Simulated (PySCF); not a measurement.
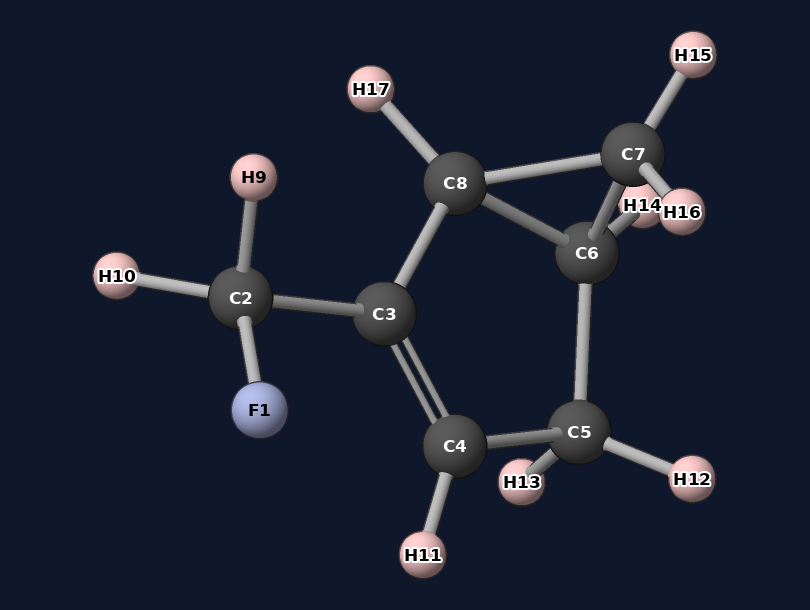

The questions are on isotropic NMR shieldings of the H atoms. Geometry: a frame of a GFN2-xTB molecular-dynamics simulation, not a minimum. Level of theory: GIAO PBE0/pcSseg-1 NMR shielding, non-relativistic, gas phase (PySCF 2.14.0).

Give the isotropic NMR shieldings of the H atoms atom by atom.

```tsv
atom	σ (ppm)
H9	25.16
H10	23.71
H11	26.69
H12	28.08
H13	28.51
H14	26.95
H15	32.22
H16	32.47
H17	28.64
```

The PBE0/pcSseg-1 NMR shielding run behind this (17 atoms in its input) took 74 s (wall time) on one thread (processor not recorded).
